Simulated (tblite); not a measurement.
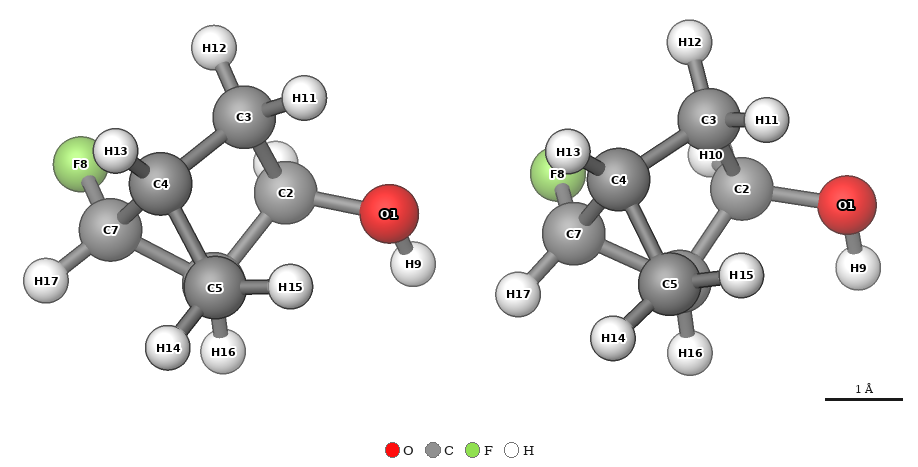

Two geometries of C₆H₉FO, drawn at one scale. One is the start of a relaxation, the other its converged end. The picture is a ball-and-stick view, seen at a tilt.

These are results of GFN2-xTB geometry optimisation, gas phase (tblite 0.8.0), not measurements. 

> Which of the two is the end point?

The left one is the relaxed one. The largest move after the best rigid fit is that of an H atom, 0.35 Å. Largest moves by element: H 0.35 Å, O 0.33 Å, F 0.30 Å, C 0.12 Å. Near-neighbour distances that change, for instance: C–C 1.500 → 1.542 Å, H–O 0.999 → 0.963 Å, C–H 1.067 → 1.085 Å, C–O 1.391 → 1.405 Å. Among the angles between lasting bonds that change: F–C–H 118.3° → 106.8°, C–C–F 110.5° → 117.6°, C–C–H 108.2° → 114.8°. Over 51 geometry steps the energy falls by 68.4 kJ/mol.

Timing: the GFN2-xTB geometry optimisation behind this (17 atoms in its input) needed 0.44 s of wall time on one thread of Arm Neoverse N1, with a peak memory of 0.18 GiB. The host was shared with other jobs, which can slow a run.
